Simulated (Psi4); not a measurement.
Property calculation, with input and output: GeBH₄

System: GeBH₄, multiplicity 2, SMILES [BH2][GeH2].
Method: SCAN/def2-TZVPD, UKS (Psi4 1.11).

The geometry comes from this level: GFN2-xTB.

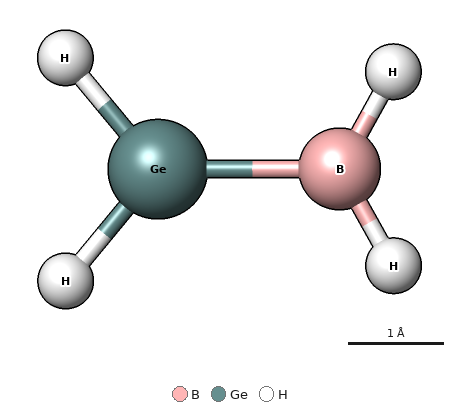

**Figure 1.** The structure (ball-and-stick view, seen at a tilt). Sticks mark near contacts.

Summary

| quantity | value |
| --- | --- |
| outcome | converged |
| total energy | −2104.331999 hartree |
| basis functions | 127 |
| ⟨S²⟩ | 0.755 |
| dipole moment | 0.80 D |
| hardware | 1 thread of AMD EPYC (Zen 5), 16 GiB of memory available, shared host |
| wall time | 39 s |
| peak memory | 1.2 GiB |

The input (job.py)
```python
import psi4

psi4.set_memory(1600000000)
psi4.set_num_threads(1)
psi4.core.set_output_file('output.dat', False)

mol = psi4.geometry("""
0 2
B     -0.012800    -1.089570     0.124830
Ge     0.012730     0.820130    -0.090400
H     -0.774610    -1.570630     0.870550
H      0.740510    -1.741390    -0.487720
H      0.891660     1.692480    -0.985930
H     -0.857490     1.888970     0.568670
units angstrom
symmetry c1
""")

options = {'basis': 'def2-TZVPD', 'reference': 'uks', 'puream': True, 'scf_type': 'df', 'dft_radial_points': 99, 'dft_spherical_points': 590, 'df_basis_scf': 'cc-pvqz-jkfit', 'maxiter': 150}
psi4.set_options(options)

e, wfn = psi4.energy("SCAN", return_wfn=True)
psi4.oeprop(wfn, "DIPOLE", "QUADRUPOLE", "MULLIKEN_CHARGES", "LOWDIN_CHARGES", title="SCAN")
print(f'total energy {e:.8f} hartree = {e * 27.211386:.5f} eV')
```

Command:
```bash
python job.py
```

The program's output
```
=> Loading Basis Set <=

    Name: DEF2-TZVPD
    Role: ORBITAL
    Keyword: BASIS

         ---------------------------------------------------------
                                   SCF
                              UKS Reference
                        1 Threads,   1525 MiB Core
         ---------------------------------------------------------

  ==> Geometry <==

    Molecular point group: c1
    Full point group: C1

    Geometry (in Angstrom), charge = 0, multiplicity = 2:

       Center              X                  Y                   Z               Mass
    ------------   -----------------  -----------------  -----------------  -----------------
         B           -0.021794514305    -1.639256654067     0.184888174445    11.009305360000
         GE           0.003735485695     0.270443345933    -0.030341825555    73.921177761000
         H           -0.783604514305    -2.120316654067     0.930608174445     1.007825032230
         H            0.731515485695    -2.291076654067    -0.427661825555     1.007825032230
         H            0.882665485695     1.142793345933    -0.925871825555     1.007825032230
         H           -0.866484514305     1.339283345933     0.628728174445     1.007825032230

  Running in c1 symmetry.

  Rotational constants: A =      3.45411  B =      0.34740  C =      0.31566 [cm^-1]
  Rotational constants: A = 103551.63639  B =  10414.75609  C =   9463.11876 [MHz]
  Nuclear repulsion =   86.055500737404273

  Charge       = 0
  Multiplicity = 2
  Electrons    = 41
  Nalpha       = 21
  Nbeta        = 20

  ==> Algorithm <==

  SCF Algorithm Type is DF.
  DIIS enabled.
  MOM disabled.
  Fractional occupation disabled.
  Guess Type is SAD.
  Energy threshold   = 1.00e-06
  Density threshold  = 1.00e-06
  Integral threshold = 1.00e-12

  ==> Primary Basis <==

  Basis Set: DEF2-TZVPD
    Blend: DEF2-TZVPD
    Number of shells: 51
    Number of basis functions: 127
    Number of Cartesian functions: 141
    Spherical Harmonics?: true
    Max angular momentum: 3

  ==> DFT Potential <==

   => LibXC <=

    Version 7.1.2

   => Composite Functional: SCAN <=

    Deriv               =              1
    GGA                 =           TRUE
    Meta                =           TRUE

    Exchange Hybrid     =          FALSE
    MP2 Hybrid          =          FALSE

   => Exchange Functionals <=

    1.0000   XC_MGGA_X_SCAN

   => Correlation Functionals <=

    1.0000   XC_MGGA_C_SCAN

   => LibXC Density Thresholds  <==

    XC_MGGA_C_SCAN:  1.00E-15
    XC_MGGA_X_SCAN:  1.00E-15

   => Molecular Quadrature <=

    Radial Scheme          =       TREUTLER
    Pruning Scheme         =           NONE
    Nuclear Scheme         =       TREUTLER

    Blocking Scheme        =         OCTREE
    BS radius alpha        =              1
    Pruning alpha          =              1
    Radial Points          =             99
    Spherical Points       =            590
    Total Points           =         337489
    Total Blocks           =           2462
    Max Points             =            256
    Max Functions          =            126
    Weights Tolerance      =       1.00E-15

   => Loading Basis Set <=

    Name: CC-PVQZ-JKFIT
    Role: JKFIT
    Keyword: DF_BASIS_SCF

  ==> Integral Setup <==

  DFHelper Memory: AOs need 0.069 GiB; user supplied 0.069 GiB.
  SCF_SUBTYPE=INCORE selected. In-core MEM_DF algorithm will be used.
  Using in-core AOs.

  ==> MemDFJK: Density-Fitted J/K Matrices <==

    J tasked:                   Yes
    K tasked:                    No
    wK tasked:                   No
    Memory [MiB]:                71
    Algorithm:                 Core
    Schwarz Cutoff:           1E-12
    Mask sparsity (%):       0.1984
    Fitting Condition:        1E-10

   => Auxiliary Basis Set <=

  Basis Set: CC-PVQZ-JKFIT
    Blend: CC-PVQZ-JKFIT
    Number of shells: 132
    Number of basis functions: 528
    Number of Cartesian functions: 696
    Spherical Harmonics?: true
    Max angular momentum: 5

  Cached 33.3% of DFT collocation blocks in 0.868 [GiB].

  Minimum eigenvalue in the overlap matrix is 1.9426726845E-04.
  Reciprocal condition number of the overlap matrix is 2.4056434744E-05.
    Using symmetric orthogonalization.

  ==> Pre-Iterations <==

  SCF Guess: Superposition of Atomic Densities via on-the-fly atomic UHF (no occupation information).

   -------------------------
    Irrep   Nso     Nmo
   -------------------------
     A        127     127
   -------------------------
    Total     127     127
   -------------------------

  ==> Iterations <==

                           Total Energy        Delta E     RMS |[F,P]|

   @DF-UKS iter SAD: -2101.01638697202452   -2.10102e+03   0.00000e+00
   @DF-UKS iter   1: -2102.61021121983231   -1.59382e+00   2.49332e-02 DIIS/ADIIS
   @DF-UKS iter   2: -2077.66738317418276    2.49428e+01   9.69295e-02 DIIS/ADIIS
   @DF-UKS iter   3: -2103.00694667760808   -2.53396e+01   2.46767e-02 DIIS/ADIIS
   @DF-UKS iter   4: -2104.31805526951348   -1.31111e+00   1.24075e-03 DIIS/ADIIS
   @DF-UKS iter   5: -2104.31629565539379    1.75961e-03   1.09860e-03 DIIS/ADIIS
   @DF-UKS iter   6: -2104.33155002827743   -1.52544e-02   1.90026e-04 DIIS/ADIIS
   @DF-UKS iter   7: -2104.33198456370019   -4.34535e-04   3.32792e-05 DIIS
   @DF-UKS iter   8: -2104.33199700876457   -1.24451e-05   1.08702e-05 DIIS
   @DF-UKS iter   9: -2104.33199858829084   -1.57953e-06   2.81298e-06 DIIS
   @DF-UKS iter  10: -2104.33199868336169   -9.50708e-08   9.11826e-07 DIIS
  Energy and wave function converged.

  ==> Post-Iterations <==

   Electrons on quadrature grid:
      Nalpha   =   20.9999998950 ; deviation = -1.050e-07
      Nbeta    =   19.9999999554 ; deviation = -4.460e-08
      Ntotal   =   40.9999998504 ; deviation = -1.496e-07

   @Spin Contamination Metric:   5.460649343E-03
   @S^2 Expected:                7.500000000E-01
   @S^2 Observed:                7.554606493E-01
   @S   Expected:                5.000000000E-01
   @S   Observed:                5.000000000E-01

    Orbital Energies [Eh]
    ---------------------

    Alpha Occupied:

       1A   -398.258030     2A    -49.622382     3A    -44.106239
       4A    -44.102852     5A    -44.101278     6A     -6.635432
       7A     -6.168582     8A     -4.322970     9A     -4.314881
      10A     -4.311521    11A     -1.132545    12A     -1.129677
      13A     -1.128005    14A     -1.124336    15A     -1.123056
      16A     -0.551463    17A     -0.452800    18A     -0.345227
      19A     -0.304149    20A     -0.302104    21A     -0.215736

    Alpha Virtual:

      22A     -0.074218    23A      0.000873    24A      0.020277
      25A      0.030238    26A      0.054116    27A      0.071977
      28A      0.084057    29A      0.101145    30A      0.116464
      31A      0.118280    32A      0.129582    33A      0.130061
      34A      0.150477    35A      0.167927    36A      0.180423
      37A      0.181862    38A      0.201036    39A      0.221673
      40A      0.232831    41A      0.248922    42A      0.270491
      43A      0.273053    44A      0.274793    45A      0.287725
      46A      0.291556    47A      0.296417    48A      0.333620
      49A      0.352758    50A      0.355202    51A      0.359660
      52A      0.366337    53A      0.380070    54A      0.407225
      55A      0.416933    56A      0.433079    57A      0.467158
      58A      0.502727    59A      0.505111    60A      0.507727
      61A      0.514773    62A      0.556195    63A      0.594188
      64A      0.620422    65A      0.629199    66A      0.630551
      67A      0.634974    68A      0.661089    69A      0.721279
      70A      0.761584    71A      0.766138    72A      0.915444
      73A      0.921578    74A      0.976064    75A      1.013506
      76A      1.017722    77A      1.074618    78A      1.085116
      79A      1.095288    80A      1.125084    81A      1.182312
      82A      1.187001    83A      1.195304    84A      1.268325
      85A      1.268386    86A      1.285666    87A      1.291159
      88A      1.406673    89A      1.511334    90A      1.572978
      91A      1.663688    92A      1.768697    93A      1.845038
      94A      1.896621    95A      1.938301    96A      1.943895
      97A      1.973018    98A      1.999778    99A      2.032993
     100A      2.045593   101A      2.051386   102A      2.100716
     103A      2.231189   104A      2.257316   105A      2.307398
     106A      2.393002   107A      2.434233   108A      2.539948
     109A      2.583795   110A      2.618413   111A      2.762236
     112A      2.767873   113A      2.773956   114A      2.825882
     115A      2.946048   116A      2.954470   117A      3.001629
     118A      3.056076   119A      3.088158   120A      3.216497
     121A      3.235672   122A      3.592928   123A      3.929241
     124A      4.444931   125A      4.816667   126A      5.974611
     127A     14.528196

    Beta Occupied:

       1A   -398.257351     2A    -49.622946     3A    -44.105724
       4A    -44.102507     5A    -44.100924     6A     -6.631351
       7A     -6.168488     8A     -4.321555     9A     -4.314736
      10A     -4.311459    11A     -1.128462    12A     -1.126587
      13A     -1.124695    14A     -1.123888    15A     -1.122566
      16A     -0.530210    17A     -0.443529    18A     -0.343299
      19A     -0.302583    20A     -0.293470

    Beta Virtual:

      21A     -0.149902    22A     -0.029765    23A      0.019442
      24A      0.033999    25A      0.038681    26A      0.071114
      27A      0.088434    28A      0.104648    29A      0.119425
      30A      0.131944    31A      0.140279    32A      0.143164
      33A      0.157049    34A      0.168378    35A      0.190420
      36A      0.191188    37A      0.196032    38A      0.208525
      39A      0.247501    40A      0.265343    41A      0.267118
      42A      0.287058    43A      0.293329    44A      0.298650
      45A      0.301105    46A      0.316285    47A      0.316654
      48A      0.350373    49A      0.372751    50A      0.374404
      51A      0.376562    52A      0.394609    53A      0.406210
      54A      0.441180    55A      0.445678    56A      0.450570
      57A      0.487195    58A      0.508316    59A      0.511718
      60A      0.534301    61A      0.541132    62A      0.582057
      63A      0.611460    64A      0.624096    65A      0.660961
      66A      0.665077    67A      0.668656    68A      0.685110
      69A      0.737130    70A      0.778760    71A      0.799550
      72A      0.924643    73A      0.936889    74A      1.007806
      75A      1.030805    76A      1.033944    77A      1.091105
      78A      1.100343    79A      1.112955    80A      1.135079
      81A      1.193644    82A      1.199284    83A      1.221246
      84A      1.274585    85A      1.284987    86A      1.292915
      87A      1.311454    88A      1.416208    89A      1.523989
      90A      1.590976    91A      1.672617    92A      1.767948
      93A      1.835180    94A      1.911150    95A      1.953412
      96A      1.958215    97A      1.969440    98A      2.022402
      99A      2.042848   100A      2.049958   101A      2.055774
     102A      2.103943   103A      2.230385   104A      2.258348
     105A      2.319607   106A      2.393076   107A      2.444072
     108A      2.542705   109A      2.574228   110A      2.618122
     111A      2.747730   112A      2.772679   113A      2.785461
     114A      2.826729   115A      2.939022   116A      2.963693
     117A      3.007724   118A      3.076767   119A      3.095569
     120A      3.221843   121A      3.242814   122A      3.603393
     123A      3.934550   124A      4.446713   125A      4.817244
     126A      5.971146   127A     14.531199

    Final Occupation by Irrep:
              A
    DOCC [    20 ]
    SOCC [     1 ]
    NA   [    21 ]
    NB   [    20 ]

  @DF-UKS Final Energy: -2104.33199868336169

   => Energetics <=

    Nuclear Repulsion Energy =             86.0555007374042731
    One-Electron Energy =               -3101.1705711295926449
    Two-Electron Energy =                 995.5037500310111227
    DFT Exchange-Correlation Energy =     -84.7206783221842983
    Empirical Dispersion Energy =           0.0000000000000000
    VV10 Nonlocal Energy =                  0.0000000000000000
    Total Energy =                      -2104.3319986833616895

  UHF NO Occupations:
  HONO-2 :   19  A 1.9994393
  HONO-1 :   20  A 1.9982206
  HONO-0 :   21  A 1.0000000
  LUNO+0 :   22  A 0.0017794
  LUNO+1 :   23  A 0.0005607
  LUNO+2 :   24  A 0.0001916
  LUNO+3 :   25  A 0.0001216

Computation Completed

Properties will be evaluated at   0.000000,   0.000000,   0.000000 [a0]

Properties computed using the SCF density matrix

 Multipole Moments:

 ------------------------------------------------------------------------------------
     Multipole            Electronic (a.u.)      Nuclear  (a.u.)        Total (a.u.)
 ------------------------------------------------------------------------------------

 L = 1.  Multiply by 2.5417464519 to convert [e a0] to [Debye]
 Dipole X            :          0.0526615           -0.0478953            0.0047662
 Dipole Y            :          3.0944258           -2.7805672            0.3138586
 Dipole Z            :         -0.3363166            0.3010431           -0.0352734
 Magnitude           :                                                    0.3158704

 ------------------------------------------------------------------------------------

	total time  =         38 seconds =       0.63 minutes

Properties will be evaluated at   0.000000,   0.000000,   0.000000 [a0]

Properties computed using the SCAN density matrix

 Multipole Moments:

 ------------------------------------------------------------------------------------
     Multipole            Electronic (a.u.)      Nuclear  (a.u.)        Total (a.u.)
 ------------------------------------------------------------------------------------

 L = 1.  Multiply by 2.5417464519 to convert [e a0] to [Debye]
 Dipole X            :          0.0526615           -0.0478953            0.0047662
 Dipole Y            :          3.0944258           -2.7805672            0.3138586
 Dipole Z            :         -0.3363166            0.3010431           -0.0352734
 Magnitude           :                                                    0.3158704

 L = 2.  Multiply by 1.3450342976 to convert [e a0^2] to [Debye ang]
 Quadrupole XX       :        -29.1408943            9.5771182          -19.5637761
 Quadrupole XY       :         -0.1044035            0.1597309            0.0553274
 Quadrupole XZ       :          9.2456018           -8.6700562            0.5755456
 Quadrupole YY       :       -123.3382495          102.2064132          -21.1318363
 Quadrupole YZ       :         10.8597130          -10.6681729            0.1915401
 Quadrupole ZZ       :        -28.3963287            8.9342407          -19.4620880
 Traceless XX        :         31.1509299          -30.6621392            0.4887907
 Traceless YY        :        -63.0464253           61.9671559           -1.0792695
 Traceless ZZ        :         31.8954954          -31.3050167            0.5904787

 ------------------------------------------------------------------------------------
  Mulliken Charges: (a.u.)
   Center  Symbol    Alpha    Beta     Spin     Total
       1     B     2.55709  2.25974  0.29735  0.18317
       2    GE    16.55192 15.74125  0.81067 -0.29317
       3     H     0.48520  0.49754 -0.01233  0.01726
       4     H     0.48522  0.49760 -0.01239  0.01718
       5     H     0.46023  0.50185 -0.04162  0.03792
       6     H     0.46034  0.50202 -0.04168  0.03764

   Total alpha = 21.00000, Total beta = 20.00000, Total charge = -0.00000

  Lowdin Charges: (a.u.)
   Center  Symbol    Alpha    Beta     Spin     Total
       1     B     2.88209  2.51928  0.36281 -0.40138
       2    GE    15.83649 15.32898  0.50751  0.83453
       3     H     0.54627  0.51722  0.02905 -0.06348
       4     H     0.54638  0.51729  0.02909 -0.06367
       5     H     0.59430  0.55855  0.03575 -0.15286
       6     H     0.59446  0.55868  0.03579 -0.15314

  Total alpha = 21.00000, Total beta = 20.00000, Total charge = -0.00000
```

Standard output
```
total energy -2104.33199868 hartree = -57261.79029 eV
```

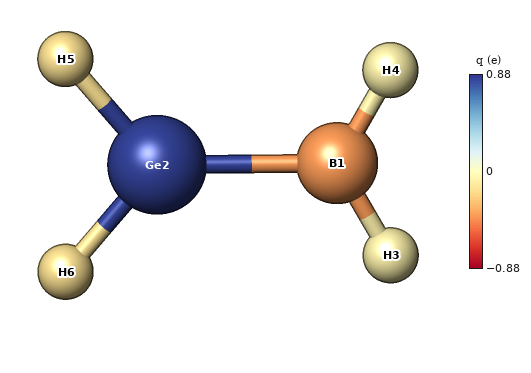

**Figure 2.** Löwdin charges, as the colour of each atom (ball-and-stick view, seen at a tilt; atoms are numbered from 1 in the order of the input). By element: B −0.40, Ge +0.83 and H −0.15 to −0.06 e.
